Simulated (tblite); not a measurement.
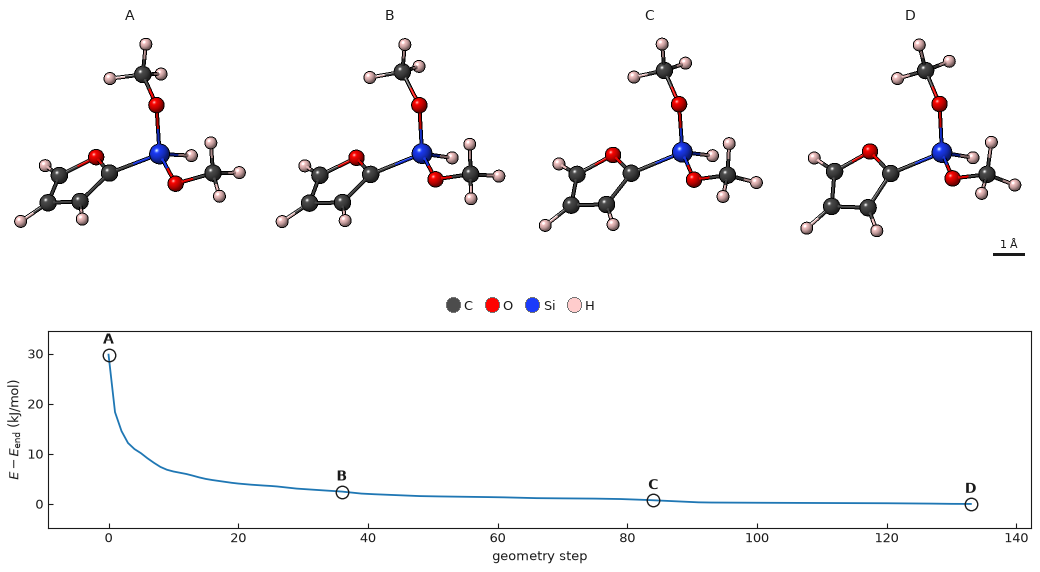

Frames of a relaxation of C6H10O3Si, marked on the history of the run. A ball-and-stick model, seen at a tilt.

The calculation used GFN2-xTB geometry optimisation, gas phase (tblite 0.8.0). 

### Describe the path.

An H atom moves most after the best rigid fit: 0.69 Å. Largest moves by element: H 0.69 Å, O 0.37 Å, C 0.36 Å, Si 0.19 Å. Some distances before and after: O–Si 1.684 → 1.613 Å, C–O 1.428 → 1.399 Å, C–C 1.396 → 1.368 Å, C–O 1.385 → 1.359 Å. Among the angles between lasting bonds that change: Si–O–C 117.5° → 128.5°, C–O–Si 117.9° → 128.2°, O–Si–C 111.0° → 103.6°. Among other motions, torsion angles change about C–O by about 25°, C–Si by about 25°. The energy falls by 29.8 kJ/mol in 133 geometry steps. From step 0 to 36: an H atom moves most (0.29 Å), energy −27.3 kJ/mol. From step 36 to 84: an H atom moves most (0.31 Å), energy −1.73 kJ/mol. From step 84 to 133: an H atom moves most (0.33 Å), energy −0.73 kJ/mol.

| step | E − E(0), kJ/mol |
| --- | --- |
| 0 | 0.00 |
| 1 | -11.48 |
| 2 | -15.25 |
| 3 | -17.64 |
| 4 | -18.85 |
| 5 | -19.68 |
| 6 | -20.69 |
| 7 | -21.59 |
| 8 | -22.41 |
| 9 | -22.98 |
| 10 | -23.33 |
| 16 | -25.03 |
| 23 | -26.06 |
| 29 | -26.74 |
| 36 | -27.34 |
| 42 | -27.92 |
| 49 | -28.27 |
| 55 | -28.38 |
| 62 | -28.52 |
| 68 | -28.68 |
| 75 | -28.74 |
| 81 | -28.91 |
| 88 | -29.32 |
| 94 | -29.53 |
| 101 | -29.57 |
| 107 | -29.60 |
| 114 | -29.64 |
| 120 | -29.67 |
| 127 | -29.74 |
| 133 | -29.81 |

Time and hardware: the GFN2-xTB geometry optimisation behind this (20 atoms in its input) took 2.1 s on one thread of Arm Neoverse N1, with a peak memory of 0.18 GiB. The host was shared, so the time is rough.
